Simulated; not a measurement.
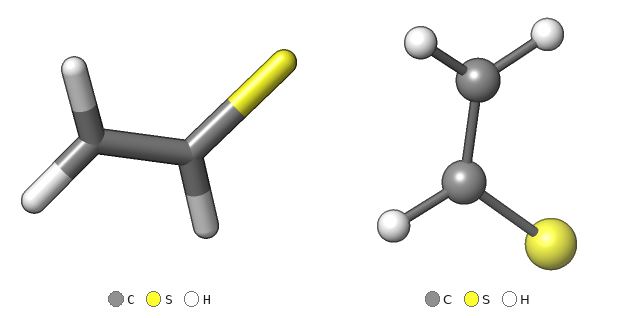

(Drawn from a calculation with the program.)

The same structure drawn twice, from different directions.

Charge 0, doublet.

### Count the atoms of each element.

C2H3S, 6 atoms: 2 carbon, 3 hydrogen and 1 sulfur.

### Give the symmetry (Schoenflies symbol).

Cs.

### How many bonds of each kind are drawn?

3 C–H, 1 C–C, 1 C–S. Sticks follow a distance rule.

### How many sets of symmetry-equivalent atoms are there?

6: 1 C, 1 C, 1 S, 1 H, 1 H, 1 H.

The PBE0-D4/def2-TZVP run behind this (6 atoms in its input) took 19 s on 2 threads of Arm Neoverse V1. The host was shared, so the time is rough. The program was a development build.
